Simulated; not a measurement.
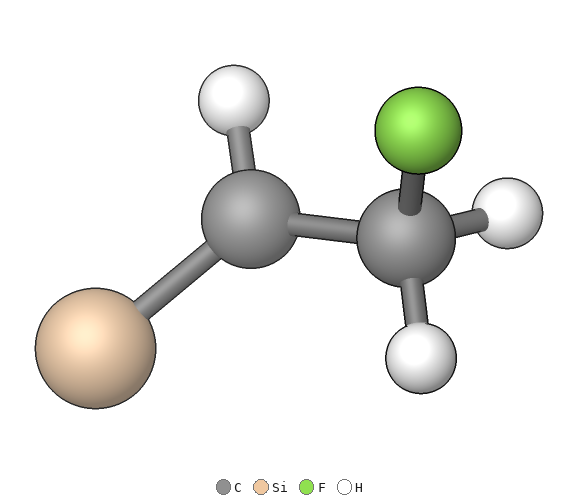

Rendered structure (ball-and-stick style). Every bond is drawn as one stick, whatever its order.

The computed structure is the end point of a PBE0-D4/def2-TZVP optimisation. No frequency run is at hand to confirm it as a minimum.

> Count the atoms of each element.

C2H3FSi, 7 atoms: 2 carbon, 3 hydrogen, 1 fluorine and 1 silicon.

> How many sets of symmetry-equivalent atoms are there?

7: 1 C, 1 C, 1 Si, 1 F, 1 H, 1 H, 1 H.

More results for the same structure follow; atom numbers are the same in all pictures, views and colours differ.

**Dipole moment**

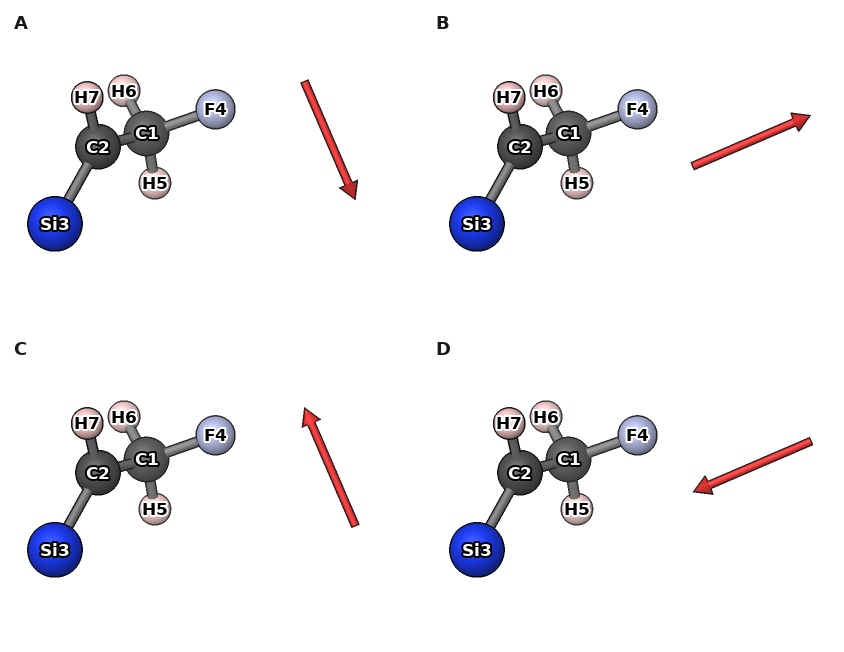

The same molecule four times, each with an arrow. No frequency run is at hand to confirm it as a minimum. Properties computed with RKS PBE0-D4/def2-TZVP.

> Which arrow points along the dipole moment, from the negative to the positive end?

D. The dipole moment is 2.02 D; it points from the side of F4 to the side of Si3 (the outermost atoms at the two ends).

**Electronic properties**

No frequency run is at hand to confirm it as a minimum. Method: RKS PBE0-D4/def2-TZVPP.

Computed properties:

- HOMO energy (Kohn–Sham orbital): −6.77 eV
- LUMO energy (Kohn–Sham orbital): −2.88 eV
- HOMO–LUMO gap: 3.88 eV
- dispersion correction: −10.6 kJ/mol

**Charges**

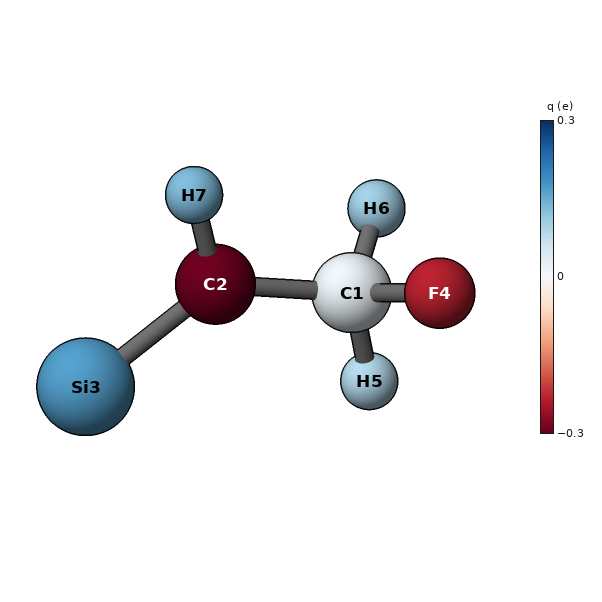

Atoms are coloured by their Mulliken charges. No frequency run is at hand to confirm it as a minimum. Properties computed with RKS PBE0-D4/def2-TZVP.

> Which atom carries the highest charge (most positive or least negative)?

Si3 (0.17 e).

> And the lowest?

C2 (−0.29 e).

Give the Mulliken charges atom by atom.

```tsv
atom	value (e)
C1	0.03
C2	−0.29
Si3	0.17
F4	−0.23
H5	0.09
H6	0.11
H7	0.13
```

Mulliken values depend strongly on the basis set and can even reverse the polarity of a bond.

Wall-clock times with 7 atoms in the input: PBE0-D4/def2-TZVPP, 2.8 s; PBE0-D4/def2-TZVP, 3.2 min. They ran on 2 threads of Arm Neoverse V1. Launch command: `dft run in.yaml --threads 2 --pin off --events-out ev --progress --plain --max-ram 4352MiB`. The times give a sense of scale, and aren't a controlled comparison. The hosts were shared, and the program was a development build.
